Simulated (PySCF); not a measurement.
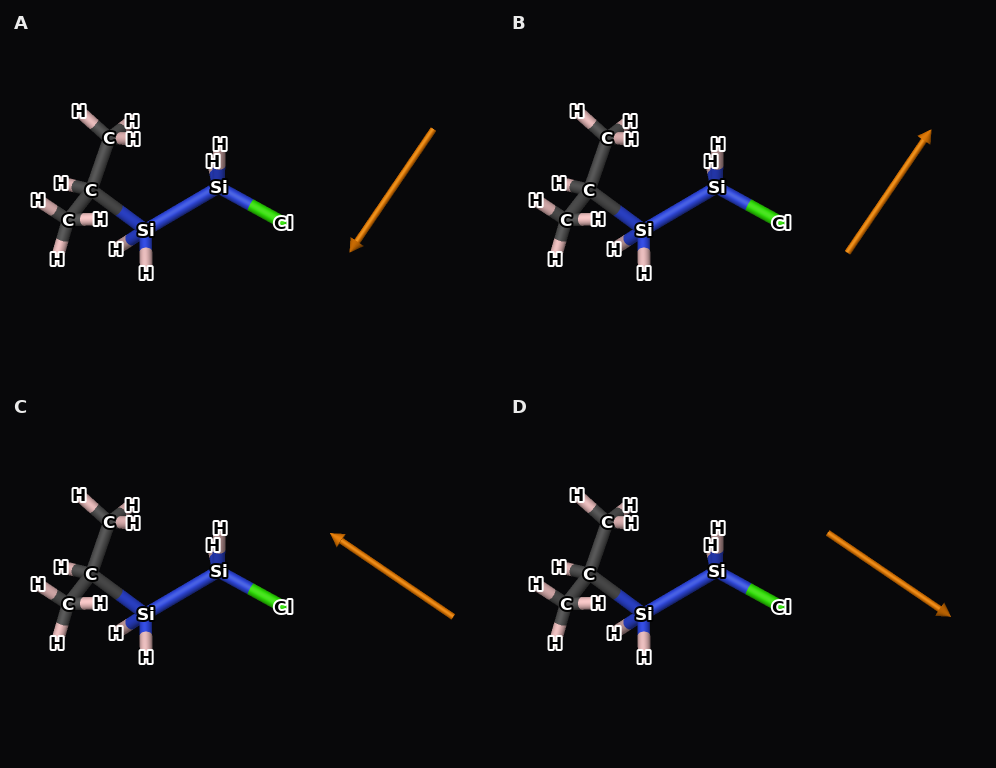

The same molecule four times, each with an arrow. Geometry: a frame of a GFN2-xTB molecular-dynamics simulation, not a minimum. Method: PBE0/pcSseg-1, gas phase (PySCF 2.14.0).

**Which arrow points along the dipole moment, from the negative to the positive end?**

C. The dipole moment is 1.23 D.

Cost: the PBE0/pcSseg-1 NMR shielding run behind this (17 atoms in its input) took 61 s of wall time on one thread (processor not recorded).
